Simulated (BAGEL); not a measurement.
**BrF (bromine fluoride): HF/3-21G (density fitting with qzvpp-jkfit)**

Aim: the energy change on altering one bond length of BrF (bromine fluoride) at HF/3-21G (density fitting with qzvpp-jkfit), from 2 runs. 

The calculation is run with BAGEL 1.2.2.

14 further runs of the same task are left out: 8 that didn't finish, 6 set aside as unsound or not needed.

## Step 1: The structure to begin with

The species is BrF (2 atoms), meant as a singlet with charge 0. As SMILES, `FBr`. Geometry: relaxed at GFN2-xTB.

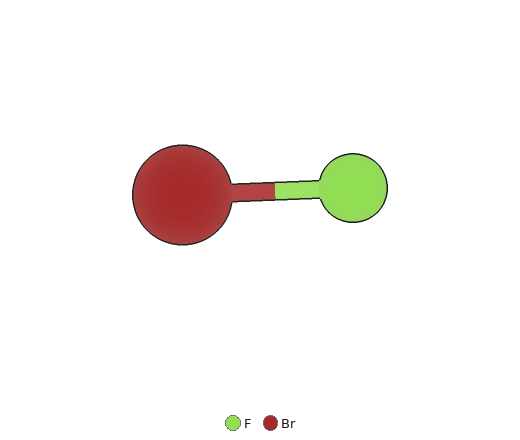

The structure, seen from a chosen angle (fluorine green, bromine red).

## Step 2: The energy at HF/3-21G (density fitting with qzvpp-jkfit)

Contents of input.json:

```json
{ "bagel" : [

{
  "title" : "molecule",
  "basis" : "3-21g",
  "df_basis" : "qzvpp-jkfit",
  "angstrom" : "true",
  "geometry" : [
    { "atom" : "F", "xyz" : [    0.000000,    0.000000,    0.000000 ] },
    { "atom" : "Br", "xyz" : [    0.000000,    0.000000,    1.799940 ] }
  ]
},
{
  "title" : "hf"
},
{
  "title" : "print",
  "file" : "orbitals.molden",
  "orbitals" : "true"
}

]}
```

Started as:

```sh
BAGEL_NUM_THREADS=1 BAGEL input.json > input.out
```

Output:

```text
* using 1 threads per process

  ===============================================================
  ===============================================================

  *** Geometry ***

  { "atom" : "F", "xyz" : [      0.000000,      0.000000,      0.000000 ] },
  { "atom" : "Br", "xyz" : [      0.000000,      0.000000,      3.401394 ] },

  Number of auxiliary basis functions:      343

  Since a DF basis is specified, we compute 2- and 3-index integrals:
    o Being stored without compression. Storage requirement is 0.003 GB

  Number of basis functions:       31
  Number of electrons      :       44

    * METHOD: MOLECULE                             0.06

  *** RHF ***

  === Nuclear Repulsion ===
    92.6090988372

      * DIIS with orbital gradients will be used.

  === RHF iteration (3-21g) ===
      0      -2658.83164417          0.02304318           0.01
      1      -2658.86306513          0.01445831           0.01
      2      -2658.87822720          0.00121813           0.01
      3      -2658.87852282          0.00024052           0.01
      4      -2658.87853592          0.00003282           0.01
      5      -2658.87853613          0.00000288           0.01
      6      -2658.87853613          0.00000016           0.01
      7      -2658.87853613          0.00000006           0.01
      8      -2658.87853613          0.00000000           0.01
    * SCF iteration converged.

    * Permanent dipole moment:
           (   -0.000000,    -0.000000,    -0.768903) a.u.

    * METHOD: HF                                   0.14

    * METHOD: PRINT                                0.00

  ===============================================================
```

It took 0.32 s on 1 thread of Arm Neoverse V2, shared host.

## Step 3: The distorted shape

Contents of input.json:

```json
{ "bagel" : [

{
  "title" : "molecule",
  "basis" : "3-21g",
  "df_basis" : "qzvpp-jkfit",
  "angstrom" : "true",
  "geometry" : [
    { "atom" : "F", "xyz" : [       0.000000,       0.000000,      -0.899960 ] },
    { "atom" : "Br", "xyz" : [       0.000000,       0.000000,       1.799940 ] }
  ]
},

{
  "title" : "hf",
  "charge" : 0
},

{
  "title" : "print",
  "file" : "orbitals.molden",
  "orbitals" : "true"
}

]}
```

Started as:

```sh
BAGEL_NUM_THREADS=1 BAGEL input.json > input.out
```

Output:

```text
* using 1 threads per process

  ===============================================================
  ===============================================================

  *** Geometry ***

  { "atom" : "F", "xyz" : [      0.000000,      0.000000,     -1.700678 ] },
  { "atom" : "Br", "xyz" : [      0.000000,      0.000000,      3.401394 ] },

  Number of auxiliary basis functions:      343

  Since a DF basis is specified, we compute 2- and 3-index integrals:
    o Being stored without compression. Storage requirement is 0.003 GB

  Number of basis functions:       31
  Number of electrons      :       44

    * METHOD: MOLECULE                             0.05

  *** RHF ***

  === Nuclear Repulsion ===
    61.7396278977

      * DIIS with orbital gradients will be used.

  === RHF iteration (3-21g) ===
      0      -2658.52219381          0.03801213           0.01
      1      -2658.31047475          0.05960450           0.01
      2      -2658.73312811          0.00339916           0.01
      3      -2658.73503270          0.00256909           0.01
      4      -2658.73566704          0.00087206           0.01
      5      -2658.73573065          0.00022728           0.01
      6      -2658.73573562          0.00000741           0.01
      7      -2658.73573563          0.00000076           0.01
      8      -2658.73573563          0.00000002           0.01
      9      -2658.73573563          0.00000000           0.01
    * SCF iteration converged.

    * Permanent dipole moment:
           (   -0.000000,     0.000000,    -0.998173) a.u.

    * METHOD: HF                                   0.15

    * METHOD: PRINT                                0.00

  ===============================================================
```

Wall time 0.34 s (1 thread of Arm Neoverse V2, shared host).

## Step 4: What came out

Level: HF/3-21G (density fitting with qzvpp-jkfit).

```
                                                          quantity           value
                                         first shape: total energy  -2658.87854 Eh
                                        first shape: dipole moment          1.95 D
                                          first shape: HOMO energy       -11.95 eV
                                          first shape: LUMO energy         1.71 eV
                                        first shape: HOMO–LUMO gap        13.67 eV
                                     distorted shape: total energy  -2658.73574 Eh
                                    distorted shape: dipole moment          2.54 D
                                      distorted shape: HOMO energy       -12.15 eV
                                      distorted shape: LUMO energy        -3.58 eV
                                    distorted shape: HOMO–LUMO gap         8.57 eV
energy change with the F1–Br2 bond stretched from 1.800 to 2.700 Å        3.886 eV
```

**Reading.** One bond (distorted shape) is far stretched, which a spin-restricted single reference describes badly; a broken-symmetry solution may lie lower. With the F1–Br2 bond stretched from 1.800 to 2.700 Å the energy rises by 3.89 eV (90 kcal/mol). The first shape isn't relaxed at this level, so the change isn't measured from a minimum. A restricted reference can't describe the breaking bond well at this length.
